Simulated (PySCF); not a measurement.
CH$_{2}$GeN (charge −1): NMR shielding calculation

- system: CH$_{2}$GeN, charge −1, SMILES N#[C][GeH2-]
- method: GIAO OPBE/pcSseg-1 NMR shielding, non-relativistic, gas phase (PySCF 2.14.0)

The geometry comes from this level: GFN2-xTB. Figures and captions count atoms from 1; the log counts them from 0 in places.

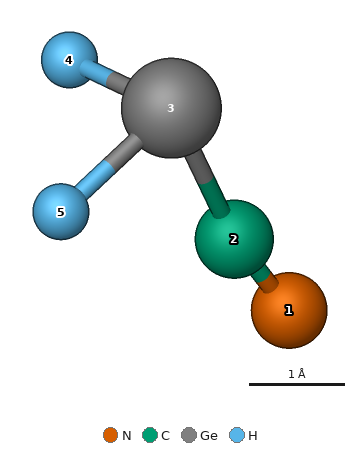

The input geometry (ball-and-stick view, seen at a tilt; atoms are numbered from 1 in the order of the input). Sticks mark near contacts. Bond lengths as drawn: C–Ge 1.97 Å, C–N 1.16 Å and Ge–H 1.68 Å.

### The input
```
{"job": {"kind": "nmr", "xc": "OPBE", "basis": "pcSseg-1", "pop": true}, "charge": -1, "multiplicity": 1}
N      2.157819    -0.246045    -0.202721
C      1.030634    -0.134485     0.040707
Ge    -0.789357     0.003041     0.791527
H     -1.050788     1.346396    -0.182769
H     -1.339686    -0.966054    -0.463930
```

The first line tells a small driver script what to run in PySCF; the rest is the geometry in Å.

Machine: 1 CPU thread, shared host.

Launched with:
```bash
OMP_NUM_THREADS=1 python <driver script> task.json out
```

### The program's output
```
coarse grid: 22664 points
cycle   1  E = -2171.3310133721  dE = -6.474e-01  |g| = 8.142e-01  |ddm| = 2.186e+00
cycle   2  E = -2171.1948487530  dE =  1.362e-01  |g| = 1.061e+00  |ddm| = 1.288e+00
cycle   3  E = -2171.3184250511  dE = -1.236e-01  |g| = 5.824e-01  |ddm| = 1.097e+00
cycle   4  E = -2171.3954487595  dE = -7.702e-02  |g| = 1.190e-01  |ddm| = 3.983e-01
cycle   5  E = -2171.3981693555  dE = -2.721e-03  |g| = 2.782e-02  |ddm| = 1.632e-01
cycle   6  E = -2171.3984423553  dE = -2.730e-04  |g| = 4.487e-03  |ddm| = 5.155e-02
cycle   7  E = -2171.3984483133  dE = -5.958e-06  |g| = 1.745e-03  |ddm| = 8.616e-03
final grid: 45984 points
cycle   8  E = -2171.3984302416  dE =  6.555e-07  |g| = 2.536e-03  |ddm| = 6.145e-03
cycle   9  E = -2171.3984285119  dE =  1.730e-06  |g| = 3.796e-03  |ddm| = 8.325e-03
cycle  10  E = -2171.3984315728  dE = -3.061e-06  |g| = 4.945e-04  |ddm| = 4.898e-03
cycle  11  E = -2171.3984316292  dE = -5.641e-08  |g| = 7.513e-05  |ddm| = 3.408e-04
cycle  12  E = -2171.3984316306  dE = -1.369e-09  |g| = 2.370e-05  |ddm| = 1.144e-04
cycle  13  E = -2171.3984316308  dE = -1.692e-10  |g| = 1.853e-06  |ddm| = 3.476e-05
```

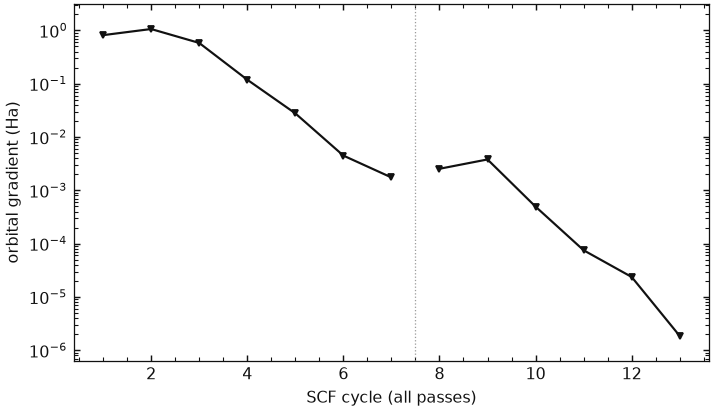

Convergence of the self-consistent field: orbital gradient against the SCF cycle. The dotted line marks the change from a coarse to the final integration grid. The first 7 cycles use a coarse grid, the final grid takes over at cycle 8, and the field converges after 13 cycles in all.

```
converged SCF energy = -2171.3984316308

GIAO shielding tensors (ppm)
atom      isotropic    diamagn.    paramagn.     s11        s22        s33       span
  0 N      -57.467     341.949    -399.415   -232.738   -231.129    291.467    524.205
  1 C       50.198     259.623    -209.425    -72.252    -64.691    287.536    359.788
  2 Ge    1837.758    2757.089    -919.332   1784.190   1820.637   1908.446    124.256
  3 H       28.121      27.721       0.400     22.232     25.644     36.487     14.255
  4 H       28.129      27.732       0.396     22.236     25.647     36.502     14.266
```

### Summary

```tsv
quantity	value
outcome	converged
total energy	−2171.398432 hartree
HOMO	−0.15 eV
LUMO	4.59 eV
isotropic shielding, N	−57.5 ppm
isotropic shielding, C	50.2 ppm
isotropic shielding, Ge	1837.8 ppm
isotropic shielding, H	28.1 ppm
wall time	16 s
peak memory	0.4 GiB
```

### Notes

Settings chosen away from the usual ones: OPBE/pcSseg-1. Spin–orbit coupling is left out, which matters for the heavy atoms.

Hardware used: one thread of Intel Xeon at 2.5 GHz. The machine was shared with other jobs.
